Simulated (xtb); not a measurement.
Run report: GaHOF, energy and gradient calculation

- system: GaHOF, multiplicity 2
- method: GFN-FF (xtb 6.7.1 later snapshot)

A bond length was changed on purpose from its optimised value.

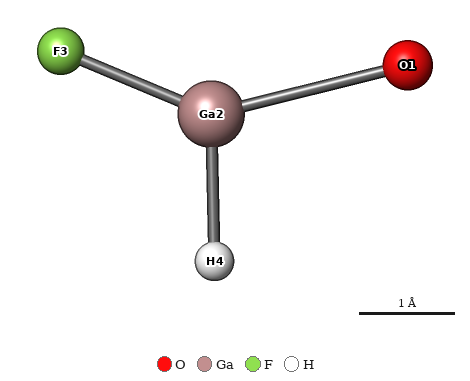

Figure 1. The structure (ball-and-stick view, seen at a tilt; atoms are numbered from 1 in the order of the input). Sticks mark near contacts.

Input file (input.xyz):
```
4

O     -1.994540    -0.315486     0.795137
Ga     0.022210    -0.075050     0.095370
F      1.662820    -0.532160     0.393020
H     -0.155900     0.867220    -1.122050
```

Command:
```bash
xtb input.xyz --grad --uhf 1 --gfnff > run.log 2> xtb.err
```

Log:
```
* xtb version 6.7.1
   ID    Z sym.   atoms
    1    8 O      1
    2   31 Ga     2
    3    9 F      3
    4    1 H      4

           -------------------------------------------------
          |                Calculation Setup                |
           -------------------------------------------------

          program call               : xtb input.xyz --grad --uhf 1 --gfnff
          coordinate file            : input.xyz
          omp threads                :                     1

          ==================== Thresholds ====================
          CN  :   150.00000
          rep :   500.00000
          disp:  2500.00000
          HB1 :   250.00000
          HB2 :   450.00000

          Pauling EN used:
          Z : 1  EN :  2.20
          Z : 8  EN :  3.44
          Z : 9  EN :  3.98
          Z :31  EN :  1.81
          electric field strengths (au): 0.000

           -------------------------------------------------
          |           Force Field Initialization            |
           -------------------------------------------------

          distances ...
          ----------------------------------------
          generating topology and atomic info file ...
          pair mat ...
          computing topology distances matrix with Floyd-Warshall algo ...
          making topology EEQ charges ...
          #fragments for EEQ constrain: 1
          ----------------------------------------
          generating topology and atomic info file ...
          pair mat ...
          computing topology distances matrix with Floyd-Warshall algo ...
          making topology EEQ charges ...
          #fragments for EEQ constrain: 1
          rings ...
          # BATM   0
          # H in HB   1

  atom   neighbors  erfCN metchar sp-hybrid imet pi  qest     coordinates
    1  O       1    0.79   0.00         2    0    0  -0.254   -3.769134   -0.596182    1.502591
    2  Ga      3    2.61   0.19         2    1    0   0.192    0.041971   -0.141824    0.180223
    3  F       1    0.98   0.00         0    0    0  -0.097    3.142274   -1.005637    0.742700
    4  H       1    0.96   0.01         0    0    0   0.159   -0.294608    1.638808   -2.120367

          #atoms :   4
          #bonds :   3
          #angl  :   3
          #tors  :   0
          #nmol  :   1
          #optfrag :   1
           -------------------------------------------------
          |                   G F N - F F                   |
          |          A general generic force-field          |
          |                  Version 1.0.3                  |
           -------------------------------------------------
          Number of HB bonds (bound hydrogen)     1
          Number of HB bonds (unbound hydrogen)   0
          Number of XB bonds                      0

 E+G (total)                   0 d,  0 h,  0 min,  0.000 sec
 distance/D3 list               ...        0 min,  0.000 sec (  1.429%)
 non bonded repulsion           ...        0 min,  0.000 sec (  4.299%)
 dCN                            ...        0 min,  0.000 sec (  3.021%)
 EEQ energy and q               ...        0 min,  0.000 sec ( 21.401%)
 D3                             ...        0 min,  0.000 sec (  8.685%)
 EEQ gradient                   ...        0 min,  0.000 sec (  3.736%)
 bonds                          ...        0 min,  0.000 sec ( 13.313%)
 bend and torsion               ...        0 min,  0.000 sec (  5.702%)
 bonded ATM                     ...        0 min,  0.000 sec (  0.951%)
 HB/XB (incl list setup)        ...        0 min,  0.000 sec ( 23.438%)

         :::::::::::::::::::::::::::::::::::::::::::::::::::::
         ::                     SUMMARY                     ::
         :::::::::::::::::::::::::::::::::::::::::::::::::::::
         :: total energy              -0.284621047063 Eh    ::
         :: gradient norm              0.097428876483 Eh/a0 ::
         ::.................................................::
         :: bond energy               -0.234258059124 Eh    ::
         :: angle energy               0.001320624013 Eh    ::
         :: torsion energy             0.000000000000 Eh    ::
         :: repulsion energy           0.006727684245 Eh    ::
         :: electrostat energy        -0.057638291804 Eh    ::
         :: dispersion energy         -0.000773004393 Eh    ::
         :: HB energy                  0.000000000000 Eh    ::
         :: XB energy                  0.000000000000 Eh    ::
         :: bonded atm energy          0.000000000000 Eh    ::
         :: external energy            0.000000000000 Eh    ::
         :: add. restraining           0.000000000000 Eh    ::
         :: total charge               0.000000000000 e     ::
         :::::::::::::::::::::::::::::::::::::::::::::::::::::

           -------------------------------------------------
          |                Property Printout                |
           -------------------------------------------------

molecular dipole:
                 x           y           z       tot (Debye)
 q only:        0.626       0.549      -0.847       3.020

           -------------------------------------------------
          | TOTAL ENERGY               -0.284621047063 Eh   |
          | GRADIENT NORM               0.097428876483 Eh/α |
           -------------------------------------------------
########################################################################
[WARNING] Runtime exception occurred
-1- gfnff_setup: Could not read topology file.
########################################################################

------------------------------------------------------------------------
------------------------------------------------------------------------
 total:
 *  cpu-time:     0 d,  0 h,  0 min,  0.002 sec
 * ratio c/w:     1.000 speedup
 SCF:
 *  cpu-time:     0 d,  0 h,  0 min,  0.000 sec
 * ratio c/w:     0.997 speedup
```

Standard error:
```
normal termination of xtb
```

Key numbers:

| quantity | value |
| --- | --- |
| outcome | converged |
| total energy | −0.284621 hartree |
| dispersion energy | −0.000773 hartree |
| largest force | 3.724 eV/Å |
| dipole moment | 3.02 D |
| hardware | 1 thread of Arm Neoverse V1, 24 GiB of memory available, shared host |
| peak memory | 0.073 GiB |
